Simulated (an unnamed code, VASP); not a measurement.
# Cross-check of BiN between VASP and the unnamed code, part 3 of 3

One calculation is typed for both programs; each brings its own data sets and cutoff. How far apart do they land? The cell is invented: As first built, before any earlier steps moved the atoms: it takes the LuN structure with some of its atoms replaced by other elements, volume scaled by an estimate. It may not be a known or stable phase. The cell comes out of the VASP series on this material, whose earlier steps may have relaxed, scaled or displaced it; both programs get it as it stands.

VASP 6.6.1 and the unnamed code.

So far. Step 6 (VASP: band structure, PBE, spin-orbit coupling): The run ends at a pressure of 0.22 GPa. Step 8 (VASP: band structure, r2SCAN, spin-orbit coupling): The run ends at a pressure of -2.18 GPa.

### Step 9. The unnamed code: band structure, r2SCAN, spin-orbit coupling

Level of this step: the unnamed code beside VASP: Kohn-Sham DFT, plane waves, r2SCAN, spin-orbit coupling (unnamed code).

The same cell, functional, mesh and smearing now go to the unnamed code, which takes its cutoff from its data sets.

The cell comes out of the VASP series on this material, whose earlier steps may have relaxed, scaled or displaced it; both programs get it as it stands.

input.yaml

```yaml
crystal:
  lattice:
    - [0.0, 2.5735446719, 2.5735446719]
    - [2.5735446719, 0.0, 2.5735446719]
    - [2.5735446719, 2.5735446719, 0.0]
  atoms:
    - { symbol: Bi, position: [0.0, 0.0, 0.0] }
    - { symbol: "N", position: [0.5, 0.5, 0.5] }
hamiltonian:
  xc: r2scan
  pseudopotentials: { kind: paw_fr }
magnetization:
  noncollinear: true
  spin_orbit: true
kpoints:
  mp_grid: { grid: [6, 6, 6] }
  band_path:
    path:
      - [0.0, 0.0, 0.0]
      - [0.16667, 0.0, 0.16667]
      - [0.33333, 0.0, 0.33333]
      - [0.5, 0.0, 0.5]
      - [0.5, 0.08333, 0.58333]
      - [0.5, 0.18333, 0.68333]
      - [0.5, 0.25, 0.75]
      - [0.45, 0.3, 0.75]
      - [0.40833, 0.34167, 0.75]
      - [0.35, 0.35, 0.7]
      - [0.225, 0.225, 0.45]
      - [0.075, 0.075, 0.15]
      - [0.03333, 0.03333, 0.03333]
      - [0.23333, 0.23333, 0.23333]
      - [0.4, 0.4, 0.4]
      - [0.51667, 0.46667, 0.51667]
      - [0.55833, 0.38333, 0.55833]
      - [0.60833, 0.28333, 0.60833]
      - [0.60833, 0.25, 0.64167]
      - [0.55833, 0.25, 0.69167]
      - [0.51667, 0.25, 0.73333]
      - [0.5, 0.3, 0.7]
      - [0.5, 0.38333, 0.61667]
      - [0.5, 0.45, 0.55]
      - [0.5, 0.48333, 0.51667]
      - [0.475, 0.475, 0.55]
      - [0.425, 0.425, 0.65]
      - [0.38333, 0.38333, 0.73333]
      - [0.59167, 0.18333, 0.59167]
      - [0.55, 0.1, 0.55]
      - [0.5, 0.0, 0.5]
    npoints: 1
scf:
  occupations: { method: gaussian, width: 0.02 }
  n_extra_bands: 14
output:
  forces: true
  stress: true
  eigenvalues: true
  write_density: true
  write_potential: true
  elf: true
  volumetric_format: npy
```

On the command line:

```console
$ dft run input.yaml --threads 2 --pin off --max-ram 4608MiB --backend cpu --events-out ev --progress --plain --runs-dir out
```

Numbers of over 12 decimals in the logs are rounded to 6 here.

What it wrote:

```text
[...]
Crystal: 2 atoms, lattice volume = 34.090 Å³
Basis set: ecut = 500 eV, 893 PW (Γ), exchange–correlation on 108×108×108 points (64 copies of the dense FFT grid, shifted against one another)
Bands: 34, of which v1, the nominal top of the filled ones, is band 20 counted from 1 (19 counted from 0)
[...]
k-point 1: bands = [... 16 lower, 10.5025, 10.5025, 10.8777, 10.8777, 15.5462, 15.5462, 17.9263, 17.9263, ... 10 higher]
  k-point 2: bands = [... 16 lower, 10.7427, 10.7427, 11.5268, 11.5268, 13.8256, 13.8256, 15.6031, 15.6031, ... 10 higher]
  k-point 15: bands = [... 16 lower, 7.6898, 7.6898, 10.7736, 10.7736, 15.8242, 15.8242, 17.5024, 17.5024, ... 10 higher]
[key lines of the parts left out:]
SCF converged after 8 iterations
Magnetization: |M| = 0.0000 μB,  M = (+0.0000, +0.0000, +0.0000) μB
Free energy (F): -12760.296359 eV
Fermi energy:    12.667256 eV
P = ⅓ Tr σ = -2.2460 GPa (-22.460 kbar)
```

Elapsed: 8.3 s, on 2 threads of Arm Neoverse V2, shared host; peak memory 0.49 GiB.

### Step 10. Side by side

What differs besides the data sets and the points named for the pairs above, as far as they apply: VASP keeps PBE cores, the unnamed code makes them for the functional; the cutoff is 500 eV in the unnamed code and 520 eV in VASP. Total energies have different zeros and are not compared.

Compared:

| quantity | unnamed code | VASP | difference |
| --- | --- | --- | --- |
| pressure (GPa) | -2.25 | -2.18 | -0.07 |
| gap over the path points (eV) | 0.382 | 0.363 | +0.019 |

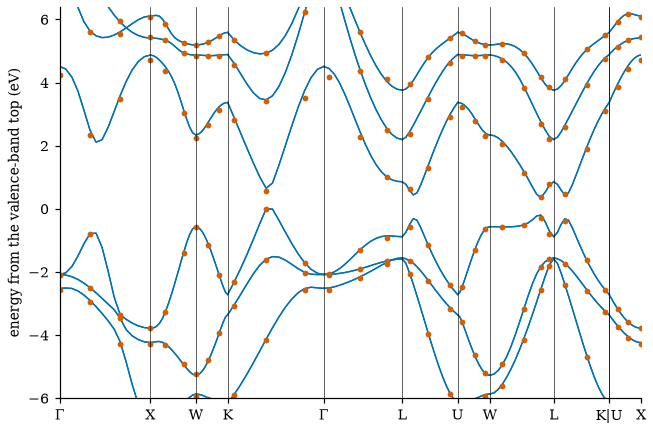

Bands from VASP (lines) and levels from the unnamed code (dots). Dots without a line are higher empty bands that the VASP plot leaves out.

Levels at points of the path, from each program's valence-band top (eV; 8 filled, then empty):

| k (reciprocal lattice) | unnamed code | VASP |
| --- | --- | --- |
| 0.000 0.000 0.000 | -7.45 -7.45 -2.58 -2.58 -2.09 -2.09 -2.09 -2.09 4.23 4.23 7.79 7.79 7.79 7.79 | -7.49 -7.49 -2.52 -2.52 -2.08 -2.08 -2.08 -2.08 4.51 4.51 7.75 7.75 7.75 7.75 |
| 0.167 0.000 0.167 | -8.38 -8.38 -2.96 -2.96 -2.50 -2.50 -0.80 -0.80 2.35 2.35 5.60 5.60 6.84 6.84 | -8.42 -8.42 -2.90 -2.90 -2.50 -2.50 -0.79 -0.79 2.49 2.49 5.64 5.64 6.81 6.81 |
| 0.333 0.000 0.333 | -9.21 -9.21 -4.28 -4.28 -3.44 -3.44 -3.35 -3.35 3.48 3.48 5.55 5.55 5.96 5.96 | -9.28 -9.28 -4.21 -4.21 -3.47 -3.47 -3.35 -3.35 3.59 3.59 5.61 5.61 5.92 5.92 |
| 0.500 0.000 0.500 | -8.88 -8.88 -6.83 -6.83 -4.27 -4.27 -3.77 -3.77 4.72 4.72 5.46 5.46 6.08 6.08 | -8.98 -8.98 -6.81 -6.81 -4.23 -4.23 -3.78 -3.78 4.87 4.87 5.41 5.41 6.11 6.11 |
| 0.500 0.083 0.583 | -9.24 -9.24 -6.68 -6.68 -4.30 -4.30 -3.25 -3.25 4.36 4.36 5.35 5.35 5.87 5.87 | -9.34 -9.34 -6.66 -6.66 -4.28 -4.28 -3.25 -3.25 4.50 4.50 5.34 5.34 5.87 5.87 |
| 0.500 0.183 0.683 | -9.91 -9.91 -6.19 -6.19 -4.92 -4.92 -1.39 -1.39 3.04 3.04 4.95 4.95 5.26 5.26 | -10.01 -10.01 -6.16 -6.16 -4.93 -4.93 -1.39 -1.39 3.14 3.14 4.95 4.95 5.27 5.27 |
| 0.500 0.250 0.750 | -10.07 -10.07 -5.92 -5.92 -5.24 -5.24 -0.56 -0.56 2.25 2.25 4.86 4.86 5.19 5.19 | -10.17 -10.17 -5.87 -5.87 -5.27 -5.27 -0.56 -0.56 2.35 2.35 4.87 4.87 5.19 5.19 |
| 0.450 0.300 0.750 | -10.09 -10.09 -6.02 -6.02 -4.79 -4.79 -1.13 -1.13 2.66 2.66 4.83 4.83 5.29 5.29 | -10.19 -10.19 -5.99 -5.99 -4.79 -4.79 -1.13 -1.13 2.76 2.76 4.86 4.86 5.28 5.28 |
| 0.408 0.342 0.750 | -10.12 -10.12 -6.14 -6.14 -3.95 -3.95 -2.09 -2.09 3.14 3.14 4.84 4.84 5.49 5.49 | -10.22 -10.22 -6.12 -6.12 -3.94 -3.94 -2.09 -2.09 3.23 3.23 4.87 4.87 5.48 5.48 |
| 0.350 0.350 0.700 | -10.40 -10.40 -5.90 -5.90 -3.07 -3.07 -2.31 -2.31 2.81 2.81 4.57 4.57 5.36 5.36 | -10.50 -10.50 -5.88 -5.88 -3.05 -3.05 -2.32 -2.32 2.90 2.90 4.61 4.61 5.36 5.36 |

Among the levels compared (up to four filled and three empty ones at each point), filled levels agree within 103 meV and empty ones within 279 meV. The unnamed code's pressure holds a Pulay correction of 0.05 GPa; VASP's holds none.

### Step 11. Results

| Quantity | Value |
| --- | --- |
| difference in gap over the path points (band structure, LDA) | -0.019 eV |
| difference in gap over the path points (band structure, PBE, spin-orbit coupling) | 0.028 eV |
| difference in gap over the path points (band structure, r2SCAN, spin-orbit coupling) | 0.019 eV |

The difference in gap over the path points is 0.028 eV (band structure, PBE, spin-orbit coupling), within the 0.08 eV picked in this series as the mark of a large difference. 3 further runs on this material are not shown. Differences of this kind measure data sets and numerical settings, not the functional's error against experiment.

[Lines on the potential files, build, host, timing and source positions are cut from VASP's logs without a mark.]

[Logs are printed without paths, hosts, clocks, repeated set-up lines and the standing remarks that a program may print on its own settings, such as how far it seeks lower states.]

[Hosts, paths, dates, database ids (printed as entryN), source tags and the programs' standing remarks are cut or masked in the printed files.]
